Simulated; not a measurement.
## The 3-layer 2H-WSSe (2H stacking) under a gate

Wanted: Fermi level and gate voltage of the 3-layer 2H-WSSe (2H stacking) as it is charged.

Main program and level: unnamed code; plane-wave DFT, PBE-D3(BJ), built-in PAW.

**1. The structure**

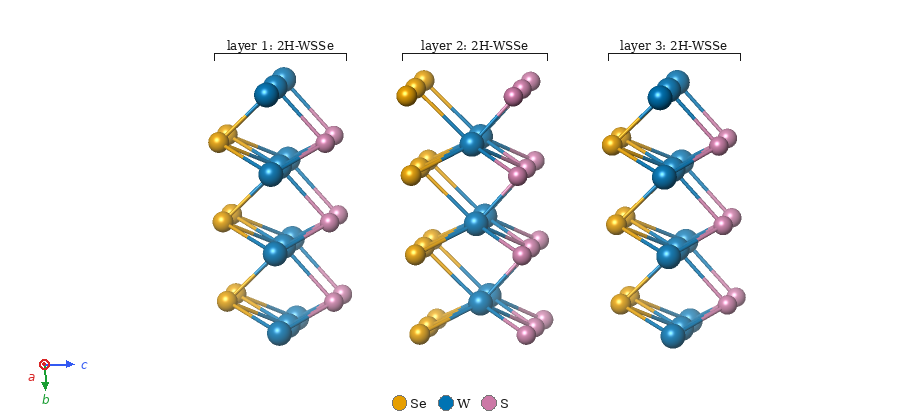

The starting structure, seen from the side, with the c axis across the page (selenium orange, tungsten blue, sulfur pink). 2×3×1 cells are drawn. Bonds to atoms that aren't drawn are left out. Some periodic images of atoms are drawn too.

The cell holds 9 atoms: 3 Se, 3 W and 3 S. Its edges and angles: a = 3.250 Å, b = 3.250 Å, c = 64.814 Å, α = 90.0°, β = 90.0°, γ = 120.0°. Regions: layer 1: 2H-WSSe, 3 atoms (1 Se, 1 W and 1 S); layer 2: 2H-WSSe, 3 atoms (1 Se, 1 W and 1 S); layer 3: 2H-WSSe, 3 atoms (1 Se, 1 W and 1 S). Vacuum lies along c.

**2. Relaxing the slab**

The starting cell is a guess, so the in-plane lattice and the atoms are relaxed first, with the slab cut off from its images along the normal.

Input file input.yaml:

```yaml
crystal:
  lattice:
    - [3.25, 0.0, 0.0]
    - [-1.625, 2.8145825623, 0.0]
    - [0.0, 0.0, 64.8144384241]
  atoms:
    - { symbol: Se, position: [0.3333333333, 0.6666666667, 0.3695164316] }
    - { symbol: W, position: [0.0, 0.0, 0.3989962817] }
    - { symbol: S, position: [0.3333333333, 0.6666666667, 0.4251338664] }
    - { symbol: Se, position: [0.0, 0.0, 0.4721912825] }
    - { symbol: W, position: [0.3333333333, 0.6666666667, 0.5016711327] }
    - { symbol: S, position: [0.0, 0.0, 0.5278087175] }
    - { symbol: Se, position: [0.3333333333, 0.6666666667, 0.5748661336] }
    - { symbol: W, position: [0.0, 0.0, 0.6043459838] }
    - { symbol: S, position: [0.3333333333, 0.6666666667, 0.6304835684] }
  periodic: [true, true, false]
kpoints:
  mp_grid: { grid: [12, 12, 1] }
hamiltonian:
  xc: pbe
  dispersion: d3bj
scf:
  occupations: { method: fermi_dirac, width: 0.05 }
  convergence: { dr2_threshold: 1.0e-09 }
relax:
  f_tol: 0.004
  max_steps: 90
  cell: {}
output:
  write_potential: true
  write_density: true
  volumetric_format: npy
```

Launch:

```bash
dft run input.yaml --threads 4 --pin off --max-ram 12288MiB --backend cpu --events-out ev --progress --plain --runs-dir out
```

Numbers of over 12 decimals in the logs are rounded to 6 here.

Log:

```text
Warning: relax.cell: scf.convergence.dr2_threshold = 1e-9 eV is looser than the 1.24242981406e-10 eV advised for a relaxation that steers and ends on the stress (1e-10 eV for each atom of the cell: 9, times the square of relax.cell.stress_2d_tol = 0.05 N/m over 26.9 Å (the atoms' height at the walk's start and 5 Å past either face), 1.858e-2 GPa, over a crystal's default 0.05). What an SCF threshold leaves in a stress goes as its square root, and in the free energy as the threshold itself, and one threshold admits the most on a small cell: [figures from the program's tests cut] Set scf.convergence.dr2_threshold to 1.24242981406e-10 eV or tighter. [rest of the remark cut]
Engine: dft, aarch64-unknown-linux-gnu
Pseudopotentials: kind: paw
Pseudopotential: Se, paw, valence charge 16, recommended cutoff 420 eV (normal), Se.paw
Pseudopotential: W, paw, valence charge 14, recommended cutoff 420 eV (normal), W.paw
Pseudopotential: S, paw, valence charge 6, recommended cutoff 420 eV (normal), S.paw
Functional definition: PBE
  parameter kappa = 0.804
  parameter beta = 0.066725
  exchange = pbe_x(kappa = kappa, mu = beta*pi^2/3)
  correlation = pbe_c(beta = beta)
Crystal: 9 atoms, lattice volume = 592.883 Å³
Basis set: ecut = 420 eV, 11809 PW (Γ), exchange–correlation on 48×48×900 points (8 copies of the dense FFT grid, shifted against one another)
Bands: 65, of which v1, the nominal top of the filled ones, is band 54 counted from 1 (53 counted from 0)
Symmetry: 6 space group operations
Space group: P3m1 (ITA 156), of the structure as read, at distance tolerance 8.4e-5 Å
k-points: 19 of 144 (time reversal used)
Non-local potential: Se, projectors of the file, l = 0: 2, l = 1: 2, l = 2: 3, l = 3: 1
Non-local potential: W, projectors of the file, l = 0: 3, l = 1: 2, l = 2: 2, l = 3: 1
Non-local potential: S, projectors of the file, l = 0: 2, l = 1: 2, l = 2: 2
PAW form: soft (Blöchl's): semilocal exchange-correlation on the pseudo side does not see the compensation charge
PAW one-centre angular grid: Se, 590 points (default); XC on 64 Gauss nodes
PAW one-centre angular grid: W, 590 points (default); XC on 64 Gauss nodes
PAW one-centre angular grid: S, 110 points (default); XC on 64 Gauss nodes
Initial density: superposition of atomic densities (neutral atoms: chi_scale 0, normalization atom), corrected by the library's trained network
Initial wavefunctions: pseudopotential atomic-orbital guess
Functional: x = pbe(κ = 0.804, μ = 0.219515), c = pbe(β = 0.066725)
SCF iter   1: F=—  HF=-50275.962342 eV  |F-HF|=—  |Δ(HF+E_count)|=         —  Δρ=3.30e-3  dr2=2.61e-1  ethr=1.77e-3  ⟨swp⟩=11.1  Hψ=6530  notcnv=0
preconditioner: auto → Resta (q_TF=auto, 2.054 Å⁻¹)  ε∞=3.1  [insulator: Δε(μ)=0.520 eV  Ē_g=7.659 eV  σ=0.050 eV  W_gap=0.99  n_scr=42 (ndim 8)  ℏωp=11.2 eV  f_vac=0.684  D(μ)=0.01/eV (n_scr^D=0)  ε∞_Penn≈3.1  vacuum switching on, ρ_ref=4.3e-3 e/Å³]
SCF iter   2: F=—  HF=-50275.984699 eV  |F-HF|=—  |Δ(HF+E_count)|=   2.24e-2  Δρ=3.02e-3  dr2=5.35e-1  ethr=2.42e-4  ⟨swp⟩=4.2  Hψ=2421  notcnv=0  defer=57
SCF iter   3: F=—  HF=-50275.950114 eV  |F-HF|=—  |Δ(HF+E_count)|=   3.46e-2  Δρ=1.49e-3  dr2=1.21e-2  ethr=2.42e-4  ⟨swp⟩=3.9  Hψ=2249  notcnv=0  defer=49
SCF iter   4: F=—  HF=-50275.955428 eV  |F-HF|=—  |Δ(HF+E_count)|=   5.31e-3  Δρ=7.20e-4  dr2=2.19e-2  ethr=1.12e-5  ⟨swp⟩=3.5  Hψ=2686  notcnv=0  defer=34
SCF iter   5: F=—  HF=-50275.955654 eV  |F-HF|=—  |Δ(HF+E_count)|=   2.26e-4  Δρ=3.41e-4  dr2=3.52e-2  ethr=1.12e-5  ⟨swp⟩=2.6  Hψ=1606  notcnv=0  defer=34
SCF iter   6: F=—  HF=-50275.955139 eV  |F-HF|=—  |Δ(HF+E_count)|=   5.16e-4  Δρ=2.54e-4  dr2=5.20e-3  ethr=1.12e-5  ⟨swp⟩=2.7  Hψ=1622  notcnv=0  defer=33
SCF iter   7: F=—  HF=-50275.955102 eV  |F-HF|=—  |Δ(HF+E_count)|=   3.66e-5  Δρ=1.48e-4  dr2=4.01e-3  ethr=4.81e-6  ⟨swp⟩=1.9  Hψ=1646  notcnv=0  defer=30
SCF iter   8: F=—  HF=-50275.954956 eV  |F-HF|=—  |Δ(HF+E_count)|=   1.46e-4  Δρ=5.85e-5  dr2=1.09e-3  ethr=3.72e-6  ⟨swp⟩=1.6  Hψ=1270  notcnv=0  defer=30
SCF iter   9: F=—  HF=-50275.954907 eV  |F-HF|=—  |Δ(HF+E_count)|=   4.93e-5  Δρ=3.01e-5  dr2=7.14e-6  ethr=1.01e-6  ⟨swp⟩=2.1  Hψ=1451  notcnv=0  defer=30
SCF iter  10: F=—  HF=-50275.954675 eV  |F-HF|=—  |Δ(HF+E_count)|=   2.31e-4  Δρ=1.94e-5  dr2=6.85e-5  ethr=6.61e-9  ⟨swp⟩=3.5  Hψ=2759  notcnv=0  defer=30
SCF iter  11: F=—  HF=-50275.954673 eV  |F-HF|=—  |Δ(HF+E_count)|=   2.04e-6  Δρ=1.52e-5  dr2=9.70e-6  ethr=6.61e-9  ⟨swp⟩=2.9  Hψ=1961  notcnv=0  defer=30
SCF iter  12: F=—  HF=-50275.954673 eV  |F-HF|=—  |Δ(HF+E_count)|=   5.82e-7  Δρ=4.20e-6  dr2=8.99e-7  ethr=6.61e-9  ⟨swp⟩=2.6  Hψ=1680  notcnv=0  defer=30
SCF iter  13: F=—  HF=-50275.954673 eV  |F-HF|=—  |Δ(HF+E_count)|=   9.43e-8  Δρ=2.16e-6  dr2=1.70e-7  ethr=8.32e-10  ⟨swp⟩=3.1  Hψ=1908  notcnv=0  defer=30
SCF iter  14: F=—  HF=-50275.954673 eV  |F-HF|=—  |Δ(HF+E_count)|=   2.19e-8  Δρ=1.11e-6  dr2=7.37e-8  ethr=1.58e-10  ⟨swp⟩=2.8  Hψ=1728  notcnv=0  defer=30
SCF iter  15: F=—  HF=-50275.954673 eV  |F-HF|=—  |Δ(HF+E_count)|=   1.13e-8  Δρ=7.12e-7  dr2=1.60e-8  ethr=6.83e-11  ⟨swp⟩=2.6  Hψ=1640  notcnv=0  defer=30
SCF iter  16: F=—  HF=-50275.954673 eV  |F-HF|=—  |Δ(HF+E_count)|=   5.40e-9  Δρ=4.10e-7  dr2=6.13e-9  ethr=1.48e-11  ⟨swp⟩=2.2  Hψ=1802  notcnv=0  defer=30
SCF iter  17: F=—  HF=-50275.954673 eV  |F-HF|=—  |Δ(HF+E_count)|=   1.31e-9  Δρ=2.26e-7  dr2=1.16e-9  ethr=5.68e-12  ⟨swp⟩=2.8  Hψ=1740  notcnv=0  defer=30
SCF iter  18: F=-50275.954673 eV  HF=-50275.954673 eV  |F-HF|=2.33e-10  |Δ(HF+E_count)|=   1.16e-9  Δρ=8.44e-8  dr2=1.02e-10  ethr=1.00e-12  ⟨swp⟩=11.6  Hψ=8767  notcnv=0
SCF 1 converged in 18 iterations: F = -50275.954673 eV  dr2 = 1.02e-10
  greatest PAW one-centre occupation: 1.000 electrons in one spin orbital (limit 2), on the Se atom at site 6 (counted from 0), in its partial waves of l = 2
relax step   1: F+E_penalty+E_count = -50275.95467271 eV  Δ(F+E_penalty+E_count) = +0.000e0 eV  max|allowed force component| = 2.695e0 eV/Å  Δτ_max = 0.0000 Å  P = -20.223 N/m  Ω = 592.883 Å³  fix = [c, alpha, beta]  reactions: c -0.000 N/m  (18 SCF iters, accepted)
Crystal: 9 atoms, lattice volume = 582.062 Å³
Basis set: ecut = 420 eV, 11569 PW (Γ), exchange–correlation on 48×48×900 points (8 copies of the dense FFT grid, shifted against one another)
Initial density: handed on by an earlier stage of this run
Initial wavefunctions: those handed on with the density
iter 1 solved again at ethr=7.28e-4 eV; its pass at ethr=3.10e-3 eV (dr2=7.86e-1 eV) is discarded
[...]
SCF 3 converged in 18 iterations: F = -50277.548087 eV  dr2 = 8.22e-11
relax step   3: F+E_penalty+E_count = -50277.54808723 eV  Δ(F+E_penalty+E_count) = -8.232e-2 eV  max|allowed force component| = 1.102e-1 eV/Å  Δτ_max = 0.1941 Å  P = -0.277 N/m  Ω = 579.853 Å³  energy of the carried Pulay correction = +5.713e-4 eV  fix = [c, alpha, beta]  reactions: c -0.000 N/m  (18 SCF iters, accepted)
[...]
relax step   4: F+E_penalty+E_count = -50277.57393341 eV  Δ(F+E_penalty+E_count) = -2.585e-2 eV  max|allowed force component| = 7.897e-2 eV/Å  Δτ_max = 0.1920 Å  P = +0.259 N/m  Ω = 580.173 Å³  energy of the carried Pulay correction = +5.571e-4 eV  fix = [c, alpha, beta]  reactions: c +0.000 N/m  (18 SCF iters, accepted)
[...]
relax step   5: F+E_penalty+E_count = -50277.57542685 eV  Δ(F+E_penalty+E_count) = -1.493e-3 eV  max|allowed force component| = 2.355e-2 eV/Å  Δτ_max = 0.0842 Å  P = -0.165 N/m  Ω = 581.266 Å³  energy of the carried Pulay correction = +5.087e-4 eV  fix = [c, alpha, beta]  reactions: c -0.000 N/m  (16 SCF iters, accepted)
[...]
relax step   6: F+E_penalty+E_count = -50277.57563171 eV  Δ(F+E_penalty+E_count) = -2.049e-4 eV  max|allowed force component| = 5.415e-2 eV/Å  Δτ_max = 0.0317 Å  P = +0.197 N/m  Ω = 581.083 Å³  energy of the carried Pulay correction = +5.168e-4 eV  fix = [c, alpha, beta]  reactions: c +0.000 N/m  (15 SCF iters, accepted)
[...]
relax step   7: F+E_penalty+E_count = -50277.57591539 eV  Δ(F+E_penalty+E_count) = -2.837e-4 eV  max|allowed force component| = 3.061e-3 eV/Å  Δτ_max = 0.0038 Å  P = +0.016 N/m  Ω = 580.893 Å³  energy of the carried Pulay correction = +5.252e-4 eV  fix = [c, alpha, beta]  reactions: c +0.000 N/m  (12 SCF iters, accepted)
Initial wavefunctions: pseudopotential atomic-orbital guess (no wavefunctions were taken with the density)
iter 1 solved again at ethr=1.87e-7 eV; its pass at ethr=3.10e-3 eV (dr2=2.02e-4 eV) is discarded
SCF iter   1: F=—  HF=-50277.575496 eV  |F-HF|=—  |Δ(HF+E_count)|=         —  Δρ=1.80e-5  dr2=2.72e-7  ethr=1.87e-7  ⟨swp⟩=6.9  Hψ=13169  notcnv=0
preconditioner: auto → LDOS  [insulator: Δε(μ)=0.386 eV  Ē_g=8.422 eV  σ=0.050 eV  W_gap=0.95  n_scr=42 (ndim 8)  ℏωp=11.3 eV  f_vac=0.703  D(μ)=0.04/eV (n_scr^D=2)  ε∞_Penn≈2.8  β→1.0]
SCF iter   2: F=—  HF=-50277.575298 eV  |F-HF|=—  |Δ(HF+E_count)|=   1.98e-4  Δρ=2.08e-6  dr2=2.90e-8  ethr=2.52e-10  ⟨swp⟩=4.9  Hψ=3930  notcnv=0
SCF iter   3: F=—  HF=-50277.575298 eV  |F-HF|=—  |Δ(HF+E_count)|=   9.92e-9  Δρ=1.46e-6  dr2=5.70e-8  ethr=2.68e-11  ⟨swp⟩=3.3  Hψ=2826  notcnv=0
SCF iter   4: F=—  HF=-50277.575298 eV  |F-HF|=—  |Δ(HF+E_count)|=   5.80e-9  Δρ=9.75e-7  dr2=1.84e-8  ethr=2.68e-11  ⟨swp⟩=3.0  Hψ=2294  notcnv=0
SCF iter   5: F=—  HF=-50277.575298 eV  |F-HF|=—  |Δ(HF+E_count)|=   2.52e-9  Δρ=3.30e-7  dr2=1.63e-9  ethr=1.70e-11  ⟨swp⟩=2.6  Hψ=2090  notcnv=0
SCF iter   6: F=-50277.575298 eV  HF=-50277.575298 eV  |F-HF|=9.46e-11  |Δ(HF+E_count)|=   1.32e-9  Δρ=1.20e-7  dr2=3.85e-10  ethr=1.00e-12  ⟨swp⟩=17.9  Hψ=10832  notcnv=0
SCF 8 converged in 6 iterations: F = -50277.575298 eV  dr2 = 3.85e-10
relax step   8: F+E_penalty+E_count = -50277.57529824 eV  Δ(F+E_penalty+E_count) = +6.171e-4 eV  max|allowed force component| = 2.983e-3 eV/Å  Δτ_max = 0.0000 Å  P = +0.024 N/m  Ω = 580.893 Å³  fix = [c, alpha, beta]  reactions: c +0.000 N/m  stress off target by 2.39e-2 N/m on what of the cell is left free  SCF on the basis re-selected at this cell (its energy is not comparable with the rows above)  (6 SCF iters)
basis re-selected at this cell: Δ(F+E_penalty+E_count) = +6.171e-4 eV, ΔP = +0.008 N/m vs the last step (what re-selecting the basis moved, of the pressure what is left beyond the Pulay correction that the steps carried, after the strain that the cell walked since its last selection, with what the two solves' SCF thresholds leave and, on support functions, any second-order correction that the steps lacked; it is no m [...]
WARN: The output density's exchange-correlation potential varies sharply where the density is thin. Do not read a vacuum level from v_tot or v_xc, or from such a field of the output density. On a cell that repeats whose density bears no net charge and no dipole along the vacuum's axis use v_es (v_loc + v_h of the components); under efield.dipole_correction with no amplitude use v_es + v_field, which holds any externa [...]
SCF converged after 6 iterations
Free energy (F): -50277.575298 eV
Harris-Foulkes:  -50277.575298 eV  (|F-HF|=9.46e-11)
Internal energy: -50277.574730 eV  (E = F + TS)
E sigma→0 (E₀):  -50277.575014 eV
Entropy (-TS):   -0.000568 eV (-0.063 meV/atom)
Fermi energy:    -4.513851 eV
--- Per-component energies (eV) ---
  E_band       = -3427.373929
  E_kinetic    = 2034.933145
  E_local      = -1205942.823370  (includes V_loc(G=0)·N_el)
  E_nonlocal   = -1699.059316
  E_hartree    = 601596.134021
  E_xc         = -1408.597728
  E_vxc        = -1278.492712  (∫ρ·V_xc dr)
  E_paw        = -33222.813819  (= ΣΔE_a)
  E_vpaw       = 265.801853  (= ΣTr[D̂ρ^β])
  E_aug_tail   = -0.001985  (compensation charges beyond the density's cutoff)
  E_ewald      = 588368.341946
  E_disp       = -3.687623  (pairwise vdW)
  E_smearing   = -0.000568  (= −TS)
  E_closure    = -0.000000  (closes the sum)
  Σ components = -50277.575298   (vs F -50277.575298, Δ=0.00e0)
--- Forces (eV/Å), atoms counted from 1 ---
  atom   1  Se    -0.00000000    -0.00000000     0.00223276
  atom   2  W      0.00000000     0.00000000     0.00049586
  atom   3  S      0.00000000     0.00000000    -0.00185843
  atom   4  Se     0.00000000     0.00000000     0.00208018
  atom   5  W      0.00000000    -0.00000000     0.00039319
  atom   6  S     -0.00000000     0.00000000    -0.00298295
  atom   7  Se     0.00000000    -0.00000000     0.00187361
  atom   8  W      0.00000000     0.00000000    -0.00025313
  atom   9  S      0.00000000     0.00000000    -0.00197671
  max |Σ_I F_I| component: 4.37e-6 eV/Å
--- 2D stress c σ (N/m, compression-positive) ---
        0.023881       0.000000      -0.000000
        0.000000       0.023881      -0.000000
       -0.000000      -0.000000       0.000000
  P = ½ c Tr σ = 0.0239 N/m
--- Band table (eV; the first three rows and the last of 19) ---
  k-point 0: bands = [... 50 lower, -5.9749, -5.7859, -5.2478, -4.6694, -3.0694, -3.0694, -2.8042, -2.8042, ... 7 higher]
  k-point 1: bands = [... 50 lower, -6.1233, -5.7757, -5.3141, -4.8039, -3.2309, -3.1245, -3.0303, -2.7757, ... 7 higher]
  k-point 2: bands = [... 50 lower, -6.3685, -6.1082, -5.6487, -5.1535, -3.7988, -3.2700, -3.2561, -2.8626, ... 7 higher]
  k-point 18: bands = [... 50 lower, -7.1356, -6.0404, -5.4322, -4.7787, -4.1977, -3.5791, -3.1494, -2.9342, ... 7 higher]
  the weakly bound empty levels are not read free of the cell's end (no_gap_told)
--- Relaxed structure (7 steps of the walk, 7 accepted, 1 SCFs on fresh bases) ---
  F+E_penalty+E_count = -50277.57529824 eV   max|allowed force component| = 2.983e-3 eV/Å   (the final SCF, on the basis selected at the relaxed cell)
  cell:  # Å, volume = 580.8929 Å³
    - [3.216969, -2.4448070587268506e-18, 0]
    - [-1.608484, 2.785977, 0]
    - [0, 0, 64.8144384241]
  atoms:
    - { symbol: Se, position: [0.333333, 0.666667, 0.378688] }
    - { symbol: W, position: [-9.178735574740502e-18, -2.1701890401338506e-17, 0.405215] }
    - { symbol: S, position: [0.333333, 0.666667, 0.429007] }
    - { symbol: Se, position: [-4.10208448439821e-18, -2.1701890401338503e-17, 0.474970] }
    - { symbol: W, position: [0.333333, 0.666667, 0.501469] }
    - { symbol: S, position: [3.774180606827973e-18, -2.1701890401338506e-17, 0.525252] }
    - { symbol: Se, position: [0.333333, 0.666667, 0.571189] }
    - { symbol: W, position: [9.806736185249896e-18, -2.1701890401338503e-17, 0.597702] }
    - { symbol: S, position: [0.333333, 0.666667, 0.621521] }
```

The job ended after 4.3 min (4 threads of Arm Neoverse V1, shared host; peak memory 1.4 GiB; 17 min of CPU time).

Relaxation path:

| step | energy less that of the first step (eV) | largest force component (eV/Å) | volume (Å³) |
| --- | --- | --- | --- |
| 1 | 0.0000 | 2.6954 | 592.88 |
| 2 | -1.5111 | 0.9623 | 582.06 |
| 3 | -1.5934 | 0.1102 | 579.85 |
| 4 | -1.6193 | 0.0790 | 580.17 |
| 5 | -1.6208 | 0.0236 | 581.27 |
| 6 | -1.6210 | 0.0542 | 581.08 |
| 7 | -1.6212 | 0.0031 | 580.89 |
| 8* | -1.6206 | 0.0030 | 580.89 |

Relaxation steps marked * repeat the geometry before them on a plane-wave basis chosen anew for their cell, so energy and pressure can jump there.

Forces are held to the 6 operations that the run works with; a distortion that breaks them can't arise in this run.

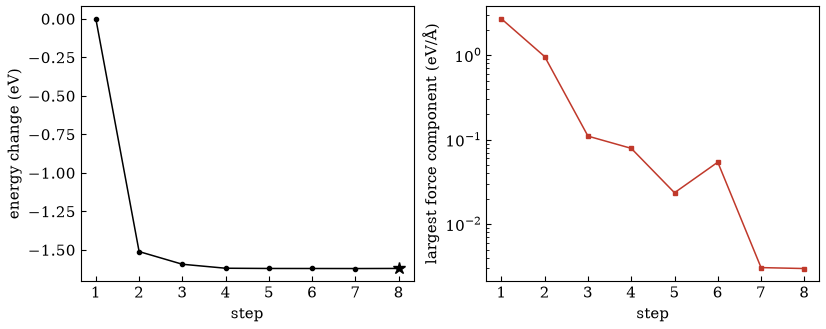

Energy and largest force along the relaxation. Stars mark steps on a basis chosen anew.

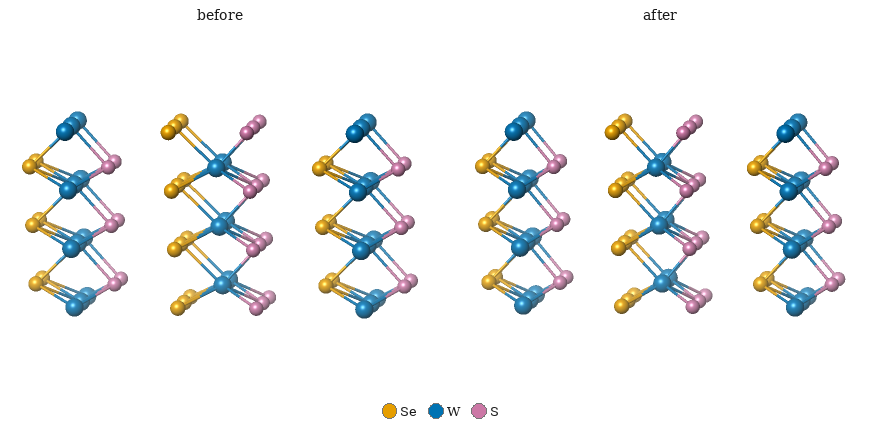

Before and after, at one scale. Bonds to atoms that aren't drawn are left out.

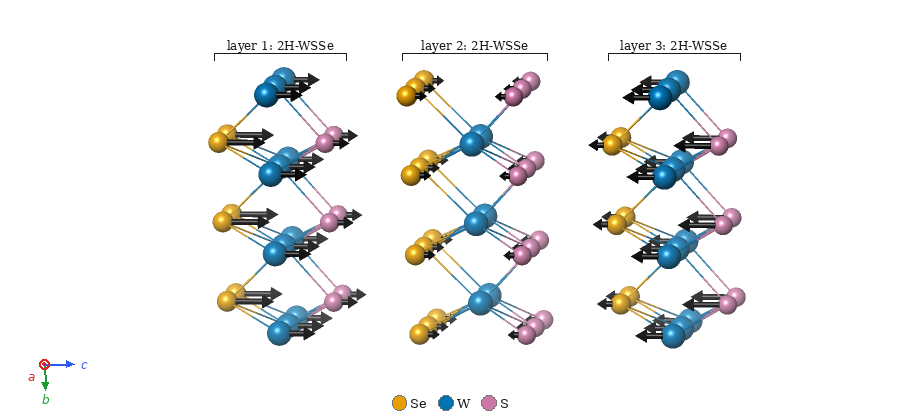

Displacements in the relaxation, exaggerated, measured against the changing cell; the longest in the cell stands for 0.59 Å. Bonds to atoms that aren't drawn are left out. 2×3×1 cells are drawn. Some periodic images of atoms are drawn too.

| cell as run | before | after | change |
| --- | --- | --- | --- |
| a (Å) | 3.250 | 3.217 | -1.0 % |
| b (Å) | 3.250 | 3.217 | -1.0 % |

The atoms that moved most (Å, along periodic axes as changes of fractional coordinates times the final cell, across vacuum about the mean position):

| atom | dx | dy | dz | length |
| --- | --- | --- | --- | --- |
| Se1 | 0.000 | 0.000 | 0.594 | 0.594 |
| S9 | 0.000 | 0.000 | -0.581 | 0.581 |
| W8 | 0.000 | 0.000 | -0.431 | 0.431 |
| W2 | 0.000 | 0.000 | 0.403 | 0.403 |
| S3 | 0.000 | 0.000 | 0.251 | 0.251 |
| Se7 | 0.000 | 0.000 | -0.238 | 0.238 |
| Se4 | 0.000 | 0.000 | 0.180 | 0.180 |
| S6 | 0.000 | 0.000 | -0.166 | 0.166 |

Numbers from this step:

```
energy at zero smearing : -50277.5750 eV
```

The lattice constant a goes from 3.250 to 3.217 Å.

[end of part 1 of 3]

[Logs are printed without paths, hosts, clocks, repeated set-up lines and the standing remarks that a program may print on its own settings, such as how far it seeks lower states.]

[Hosts, paths, dates, database ids (printed as entryN), source tags and the programs' standing remarks are cut or masked in the printed files.]

[Maps of the electrostatic potential energy from the program leave out the sawtooth potential of an applied field or a dipole correction, so their vacuum need not be flat; planar profiles and work functions include it.]
